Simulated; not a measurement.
# AlH4NSe: energy of protonation at one site, by script

A script is to give the energy of protonation at one site; the system is AlH4NSe. SMILES: [NH2][AlH][SeH].

Program: the Python package of the program. Level of theory: PBE0+D4/def2-SVP. These are calculated values, not measurements.

## Step 1: The system

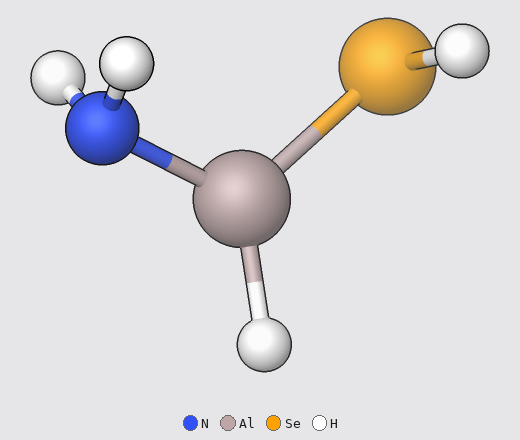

The starting structure, viewed from a chosen angle; nitrogen blue, aluminium light grey, selenium orange, hydrogen white.

No structure file is read: the coordinates are typed or built in the script.

## Step 2: Script

Contents of pa_alh4nse.py:

```python
# -*- coding: utf-8 -*-
"""Adding a proton to AlH4NSe."""

import dft as az
import numpy as np


def main():
    geometry_ang = [
        ("N", (-1.1708, 0.6524, -0.7194)),
        ("Al", (-0.2425, -0.1054, 0.6992)),
        ("Se", (1.5533, -1.586, 0.2043)),
        ("H", (-1.5157, -0.0736, -1.3201)),
        ("H", (-0.5256, 1.2086, -1.335)),
        ("H", (-0.6287, 0.2367, 2.2132)),
        ("H", (2.5912, -0.4008, 0.2122)),
    ]
    mol = az.Crystal.molecule()
    for symbol, xyz in geometry_ang:
        mol = mol.atom(symbol, xyz)

    model = mol.calculation()
    model = model.basis(gaussian="def2-SVP").functional("pbe0", dispersion="d4")
    symbols = [site.symbol for site in mol.cartesian_sites]
    start = np.array([site.position_ang for site in mol.cartesian_sites], dtype=float)
    r = model.relax(force_tolerance=0.01).run(threads=1).report
    end = np.array(r["positions_ang"])

    # put the proton on the side away from the neighbours, slightly off axis
    away = sum((end[0] - end[j]) / np.linalg.norm(end[0] - end[j]) for j in [1, 3, 4]) + np.array([0.15, 0.1, -0.2])
    proton = end[0] + 1.0 * away / np.linalg.norm(away)
    acid = az.Crystal.molecule()
    for symbol, place in zip(symbols, end):
        acid = acid.atom(symbol, place.tolist())
    acid = acid.atom("H", proton.tolist())
    protonated = (
        acid.calculation()
        .basis(gaussian="def2-SVP")
        .functional("pbe0", dispersion="d4")
        .charge(1)
        .relax(force_tolerance=0.01, max_steps=80)  # relax until the tolerances are met
    )
    after = protonated.run(threads=1).report
    xyz = np.array(after["positions_ang"])
    reach = np.linalg.norm(xyz[:-1] - xyz[-1], axis=1)
    print(f"base {r['free_energy_ev']:.5f} eV, protonated {after['free_energy_ev']:.5f} eV")
    print(f"the proton ends {reach.min():.3f} A from {symbols[reach.argmin()]}{reach.argmin()}")
    print(f"electronic proton affinity {96.485332 * (r['free_energy_ev'] - after['free_energy_ev']):.1f} kJ/mol")


if __name__ == "__main__":
    main()
```

## Step 3: Launch

Command:

```bash
> python pa_alh4nse.py
```

The log of the run:

```text
base -73480.01897 eV, protonated -73489.58576 eV
the proton ends 1.028 A from N0
electronic proton affinity 923.1 kJ/mol
```

Run time: 2 min. Hardware: 1 thread of Arm Neoverse V2, shared host; peak memory 0.26 GiB.

## Step 4: What the script built

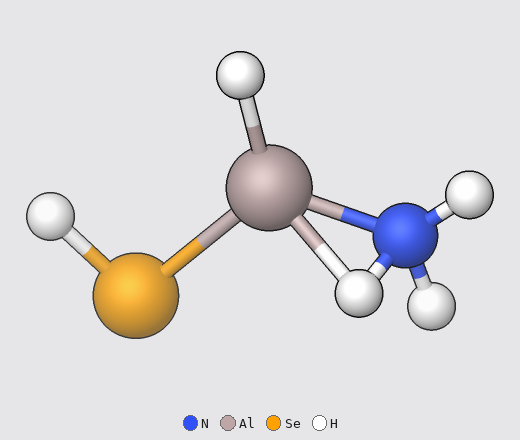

The system of run 2 as the script built it (8 atoms; nitrogen blue, aluminium light grey, selenium orange, hydrogen white).

A comment line of the script is reworded here; the code is as run.

## Step 5: The runs side by side

The 2 runs, in the order started:

| run | system | energy (eV) | SCF cycles in all | CPU time (s) |
| --- | --- | --- | --- | --- |
| 1 | AlH4NSe | -73480.0190 | 138 | 44 |
| 2 | AlH5NSe, charge +1 | -73489.5858 | 174 | 73 |

Totals carry meaning only in balanced differences at one level of theory.

## Step 6: How the relaxation of run 1 went

Step by step:

| step | energy from step 1 (eV) | largest force component (eV/Å) |
| --- | --- | --- |
| 1 | 0.0000 | 1.5158 |
| 2 | -0.1565 | 1.0243 |
| 3 | -0.2036 | 0.5698 |
| 4 | -0.2841 | 0.6047 |
| 5 | -0.3661 | 0.9995 |
| 6 | -0.4942 | 0.5816 |
| 7 | -0.6004 | 0.9088 |
| 8 | -0.6765 | 0.5859 |
| 9 | -0.7137 | 0.8968 |
| 10 | -0.7613 | 0.3412 |
| 11 | -0.8063 | 0.1913 |
| 12 | -0.8384 | 0.1151 |
| 13 | -0.8485 | 0.2028 |
| 14 | -0.8573 | 0.0290 |
| 15 | -0.8576 | 0.0220 |
| 16 | -0.8577 | 0.0120 |
| 17 | -0.8577 | 0.0010 |

Step 1 is the start.

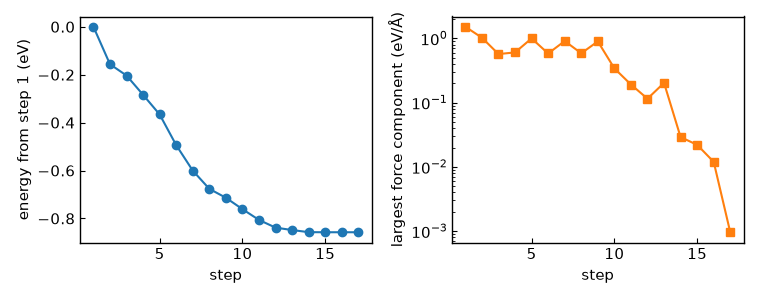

Energy and largest force along the relaxation.

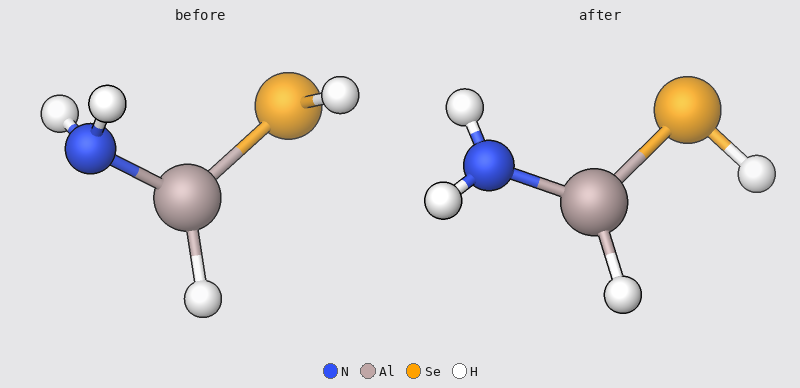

The structure before (left) and after (right) the relaxation, drawn at the same scale.

Before: Bond lengths: N1–Al2 1.857 Å, Al2–Se3 2.379 Å, N1–H4 1.003 Å, N1–H5 1.051 Å, Al2–H6 1.599 Å, Se3–H7 1.575 Å. Angles: N1–Al2–Se3 118.2°, N1–Al2–H6 121.0°, Se3–Al2–H6 120.8°, Al2–N1–H4 109.5°, Al2–N1–H5 110.9°, H4–N1–H5 104.1°, Al2–Se3–H7 91.6°.

After: Bond lengths: N1–Al2 1.769 Å, Al2–Se3 2.324 Å, N1–H4 1.014 Å, N1–H5 1.014 Å, Al2–H6 1.581 Å, Se3–H7 1.471 Å. Angles: N1–Al2–Se3 117.7°, N1–Al2–H6 120.6°, Se3–Al2–H6 121.7°, Al2–N1–H4 126.2°, Al2–N1–H5 124.0°, H4–N1–H5 109.8°, Al2–Se3–H7 91.2°.

## Step 7: How the relaxation of run 2 went

Relaxation path:

| step | energy from step 1 (eV) | largest force component (eV/Å) |
| --- | --- | --- |
| 1 | 0.0000 | 4.8385 |
| 2 | -1.4629 | 2.8409 |
| 3 | -2.0929 | 1.8036 |
| 4 | -2.2712 | 1.0350 |
| 5 | -2.3769 | 0.5819 |
| 6 | -2.3927 | 0.3497 |
| 7 | -2.4021 | 0.1429 |
| 8 | -2.4042 | 0.0326 |
| 9 | -2.4047 | 0.0193 |
| 10 | -2.4049 | 0.0728 |
| 11 | -2.4053 | 0.0464 |
| 12 | -2.4061 | 0.0748 |
| 13 | -2.4065 | 0.1153 |
| 14 | -2.4066 | 0.1242 |
| 15 | -2.4078 | 0.0814 |
| 16 | -2.4087 | 0.0037 |
| 17 | -2.4092 | 0.0958 |
| 18 | -2.4095 | 0.0258 |
| 19 | -2.4098 | 0.0077 |
| 20 | -2.4098 | 0.1216 |
| 21 | -2.4101 | 0.0151 |
| 22 | -2.4078 | 0.2344 |
| 23 | -2.4042 | 0.2652 |
| 24 | -2.4102 | 0.0020 |
| 25 | -2.4103 | 0.0446 |
| 26 | -2.4104 | 0.0185 |
| 27 | -2.4104 | 0.0008 |

Step 1 is the start. Steps 20, 22, 23 were tried and not accepted.

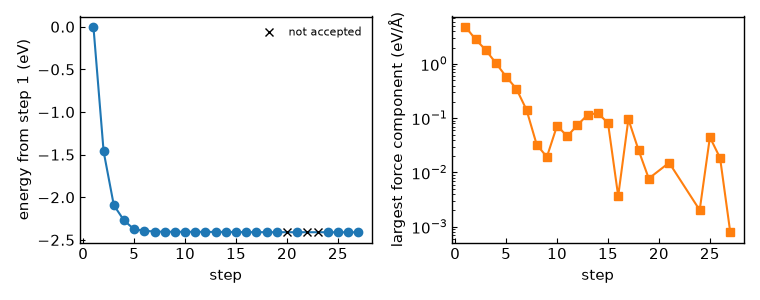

Energy and largest force along the relaxation.

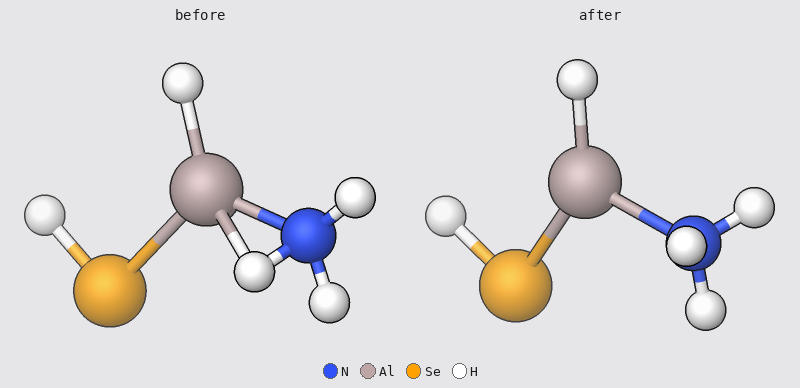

Before and after, at one scale.

Before: Bond lengths: N1–Al2 1.769 Å, Al2–Se3 2.324 Å, N1–H4 1.014 Å, N1–H5 1.014 Å, Al2–H6 1.581 Å, Se3–H7 1.471 Å, N1–H8 1.000 Å, Al2–H8 1.740 Å. Angles: N1–Al2–Se3 117.7°, N1–Al2–H6 120.6°, N1–Al2–H8 33.1°, Se3–Al2–H6 121.7°, Se3–Al2–H8 96.7°, H6–Al2–H8 133.9°, Al2–N1–H4 126.2°, Al2–N1–H5 124.0°, Al2–N1–H8 71.9°, H4–N1–H5 109.8°, H4–N1–H8 75.4°, H5–N1–H8 128.4°, Al2–Se3–H7 91.2°, N1–H8–Al2 75.0°.

After: Bond lengths: N1–Al2 2.002 Å, Al2–Se3 2.263 Å, N1–H4 1.027 Å, N1–H5 1.028 Å, Al2–H6 1.562 Å, Se3–H7 1.475 Å, N1–H8 1.028 Å. Angles: N1–Al2–Se3 108.7°, N1–Al2–H6 109.4°, Se3–Al2–H6 142.0°, Al2–N1–H4 114.6°, Al2–N1–H5 112.2°, Al2–N1–H8 112.1°, H4–N1–H5 106.2°, H4–N1–H8 106.1°, H5–N1–H8 105.0°, Al2–Se3–H7 90.8°.

## Step 8: What came out

| quantity | value |
| --- | --- |
| electronic proton affinity | 923.1 kJ/mol |
| runs compared | 2 |
| moves of the relaxation of run 1 | 16 |
| energy gained in run 1 | 0.858 eV |
| last largest force component of run 1 | 0.0010 eV/Å |
| moves of the relaxation of run 2 | 23 |
| energy gained in run 2 | 2.410 eV |
| last largest force component of run 2 | 0.0008 eV/Å |

Run 1: After 16 moves the largest shift is 1.506 Å, of atom 5 (H). So large a move can change the bonding: the results belong to the relaxed structure. Run 2: After 23 moves the largest shift is 1.016 Å, of atom 8 (H). The proton is put on one chosen atom, which needn't be the most basic site, so the molecule's proton affinity can be higher; the ends are stationary points, not checked by frequencies, and zero-point and thermal terms count only where printed.
